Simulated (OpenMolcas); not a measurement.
# Multiconfigurational calculation for Tm²⁺ complex

Tm²⁺ with 8 ligands (F; cube, 2.58 Å), neutralised by 8 outer point charges of +0.75 e, whose field is part of the energies. Computed at this level: state-averaged SS-CASPT2, IPEA shift 0.25, imaginary shift 0.1 hartree, closed shells 5s 5p of the metal and the valence shells of the ligands correlated, active space 13 electrons in the shell 4f, basis ANO-RCC-VDZP on the metal and ANO-RCC-VDZP on the ligands, DKH2 scalar Hamiltonian, spin-orbit coupling by RASSI with atomic mean-field integrals (OpenMolcas).

## Input
```
&GATEWAY
Coord
9

Tm 0.0 0.0 0.0
F 1.489564 1.489564 1.489564
F 1.489564 1.489564 -1.489564
F 1.489564 -1.489564 1.489564
F 1.489564 -1.489564 -1.489564
F -1.489564 1.489564 1.489564
F -1.489564 1.489564 -1.489564
F -1.489564 -1.489564 1.489564
F -1.489564 -1.489564 -1.489564
Basis=Tm.ANO-RCC-VDZP,F.ANO-RCC-VDZP
Group=XYZ
NoMove
AngMom=0.0 0.0 0.0
AMFI
RICD
XField
4 Angstrom 0
3.337085 3.337085 3.337085 0.750000
3.337085 3.337085 -3.337085 0.750000
3.337085 -3.337085 3.337085 0.750000
3.337085 -3.337085 -3.337085 0.750000
&SEWARD
&RASSCF
FileOrb=start.orb
Symmetry=2
Spin=2
nActEl=13 0 0
Inactive=35 32
Ras2=0 7
CIRoot=7 7 1
SDav=7
CIMx=300
Iter=150 100
PrWF=0.3
OrbListing=Nothing
MaxOrb=0
LevShft=1.0
>>> COPY $Project.JobIph JOB001
&RASSI
NrOfJobIphs=1 7
1 2 3 4 5 6 7
IphNames
JOB001
EJob
SpinOrbit
DIPRint=1.0
SOCoupling=1000.0
Subsets=2
Property=9
'ANGMOM' 1 'ANGMOM' 2 'ANGMOM' 3 'MLTPL  1' 1 'MLTPL  1' 2 'MLTPL  1' 3
'AMFI' 1 'AMFI' 2 'AMFI' 3
SOProperty=3
'ANGMOM' 1 'ANGMOM' 2 'ANGMOM' 3
>>> COPY JOB001 $Project.JobIph
&CASPT2
Multistate=7 1 2 3 4 5 6 7
NoMult
Frozen=18 13
IPEA=0.25
Imaginary=0.1
MaxIter=60
WThr=0.0 0.3 0.05
PrWF=0.5
NoMix
```

The file start.orb holds starting orbitals from an earlier step. A driver script formed the levels outside the program, from RASSI's spin-orbit matrix and the CASPT2 energies (for multi-state variants, the effective Hamiltonian), averaged over the components of each term or state. The log and the time are those of the CASPT2 step.

Hardware: 1 thread of Arm Neoverse V1, 24 GiB of memory available, shared host.

Command:
```bash
OMP_NUM_THREADS=1 MOLCAS_MEM=2457 MOLCAS_PROJECT=a pymolcas a.inp > a.log  # once for each step of the input, in one work folder
```

## Output (extracts)
```
--- CASPT2 ---
Orbital specifications:
      -----------------------

      Symmetry species                           1   2
                                                ag  au
      Frozen orbitals                           18  13
      Inactive orbitals                         17  19
      Active orbitals                            0   7
      Secondary orbitals                        57  49
      Deleted orbitals                           0   0
      Number of basis functions                 92  88
Type of calculation                        SS-CASPT2
      Fock operator                              state-specific
      IPEA shift                                 0.25
      Real shift                                 0.00
      Imaginary shift                            0.10
      The input orbitals will be transformed to quasi-canonical
Reference energy:      -14352.9709056614
      E2 (Non-variational):      -2.7926918744
      Shift correction:          -0.0017863122
      E2 (Variational):          -2.7944781866
      Total energy:          -14355.7653838479
      Residual norm:              0.0000000730
      Reference weight:           0.61585
      Contributions to the CASPT2 correlation energy
      Active & Virtual Only:         -0.5649956799
      One Inactive Excited:          -0.3259743278
      Two Inactive Excited:          -1.9017218667
Reference energy:      -14352.9695295009
      E2 (Non-variational):      -2.7926274834
      Shift correction:          -0.0017882044
      E2 (Variational):          -2.7944156877
      Total energy:          -14355.7639451886
      Residual norm:              0.0000000965
      Reference weight:           0.61580
      Contributions to the CASPT2 correlation energy
      Active & Virtual Only:         -0.5648746208
      One Inactive Excited:          -0.3261208828
      Two Inactive Excited:          -1.9016319798
::    CASPT2 Root  1     Total energy: -14355.76538385
::    CASPT2 Root  2     Total energy: -14355.76394519
::    CASPT2 Root  3     Total energy: -14355.76389306
::    CASPT2 Root  4     Total energy: -14355.76390847
::    CASPT2 Root  5     Total energy: -14355.76371927
::    CASPT2 Root  6     Total energy: -14355.76376952
::    CASPT2 Root  7     Total energy: -14355.76373194
```

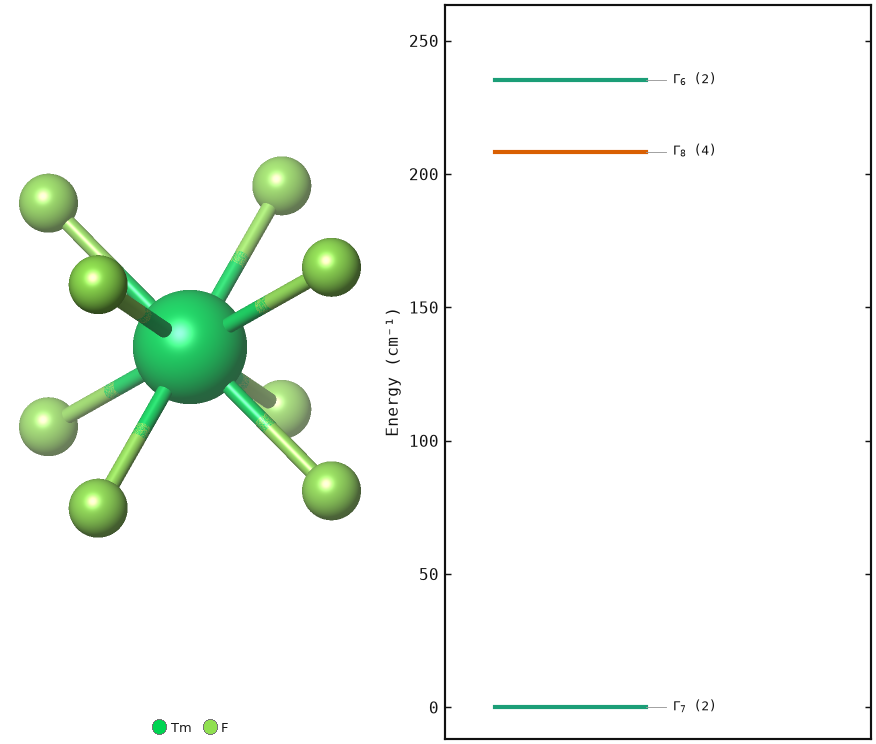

Fig. 1: Tm²⁺ (4f¹³) with 8 ligands, F⁻, at 2.58 Å (arrangement: cube, Oh), neutralised by outer point charges of +0.75 e, and its levels. Labels give the representation in O, Td, D4 or D3 as the site allows (double group for half-integer spin) where it could be assigned and, in brackets, the degeneracy; spin-free states, where drawn, share the zero of the spin-orbit levels. The ground level is Γ₇, a Kramers doublet, 100 % from states of spin multiplicity 2. Its principal g values are 3.45, 3.45 and 3.45, isotropic. The next level lies at 208 cm⁻¹ (Γ₈). The lowest J multiplet spreads over 235 cm⁻¹.

## Results in brief

| quantity | value |
| --- | --- |
| outcome | converged |
| energy of the lowest spin-free term | −14355.76538 hartree |
| energy of the lowest spin-orbit level | −14355.78203 hartree |
| CASPT2 correlation energy | −2.7945 hartree |
| largest spread among components of a term | 11.4 cm⁻¹ |
| lowest reference weight | 0.616 |
| wall time | 57 s |
| peak memory | 0.6 GiB |

## Remarks

Limits: distances are set from ionic radii, not optimised.
